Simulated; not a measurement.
## Single-point calculation of C$_{3}$H$_{10}$OSi

System: C$_{3}$H$_{10}$OSi, SMILES COCC[SiH3].
Method: RKS PBE0-DH/pcseg-2.

The geometry comes from this level: PBE0-D4/def2-TZVP.

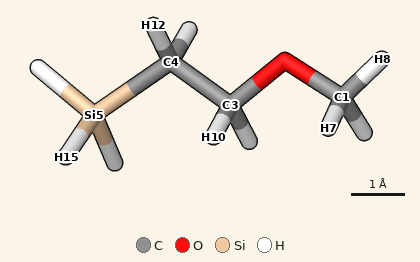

The structure (stick view, seen at a tilt; atoms are numbered from 1 in the order of the input). Bond lengths as drawn: C–C 1.51 Å, C–H 1.09 to 1.10 Å, C–O 1.40 to 1.41 Å, C–Si 1.88 Å and H–Si 1.49 Å.

### The input
```yaml
crystal:
  periodic: [true, true, true]
  atoms:
    - {symbol: C, position_ang: [-1.874078, 0.704505, 1.749886]}
    - {symbol: O, position_ang: [-1.306122, -0.276945, 0.928839]}
    - {symbol: C, position_ang: [-0.185502, 0.198165, 0.225647]}
    - {symbol: C, position_ang: [0.368926, -0.911978, -0.634800]}
    - {symbol: Si, position_ang: [1.875032, -0.413950, -1.637961]}
    - {symbol: H, position_ang: [-2.216872, 1.570985, 1.166521]}
    - {symbol: H, position_ang: [-1.161221, 1.060217, 2.507460]}
    - {symbol: H, position_ang: [-2.731057, 0.257707, 2.254338]}
    - {symbol: H, position_ang: [-0.473731, 1.062385, -0.394657]}
    - {symbol: H, position_ang: [0.577055, 0.555077, 0.936858]}
    - {symbol: H, position_ang: [-0.408108, -1.262752, -1.321907]}
    - {symbol: H, position_ang: [0.636440, -1.764549, -0.001967]}
    - {symbol: H, position_ang: [1.547370, 0.712250, -2.554755]}
    - {symbol: H, position_ang: [2.348113, -1.565607, -2.450383]}
    - {symbol: H, position_ang: [2.981755, 0.023895, -0.743719]}
basis:
  gaussian: {orbitals: pcseg-2}
hamiltonian: {xc: {name: PBE0-DH}}
```

Launch command:
```bash
dft run in.yaml --threads 4 --pin off --events-out ev --progress --plain --max-ram 10444MiB
```

### The program's output
```
Error: YAML parse error: error: line 2 column 3: crystal: missing field `lattice` (a structure is typed as `lattice` and `atoms`, a molecule's as `atoms` in Å alone, or read from a run's directory, `checkpoint`)
 --> <input>:2:3
  |
1 | crystal:
2 |   periodic: [true, true, true]
  |   ^ crystal: missing field `lattice` (a structure is typed as `lattice` and `atoms`, a molecule's as `atoms` in Å alone, or read from a run's directory, `checkpoint`)
3 |   atoms:
4 |     - {symbol: C, position_ang: [-1.874078, 0.704505, 1.749886]}
  |
```

### Outcome

| quantity | value |
| --- | --- |
| outcome | refused by the program |
| hardware | 4 threads of Arm Neoverse V2, 23 GiB of memory available, shared host |

### What went wrong

A setting was made wrong on purpose: periodic. The program refused the input: “YAML parse error: error: line 2 column 3: crystal: missing field `lattice` (a structure is typed as `lattice` and `atoms`, a molecule's as `atoms` in Å alone, or read from a run's directory, `checkpoint`) --> <input>:2:3 | 1 | crystal: 2 | periodic: [true, true, true] | ^ crystal: missing field `lattice` (a structure …”

The run behind this (15 atoms in its input) lasted 0.05 s of wall time on 4 threads of Arm Neoverse V2. The machine was shared, and the program was a development build.
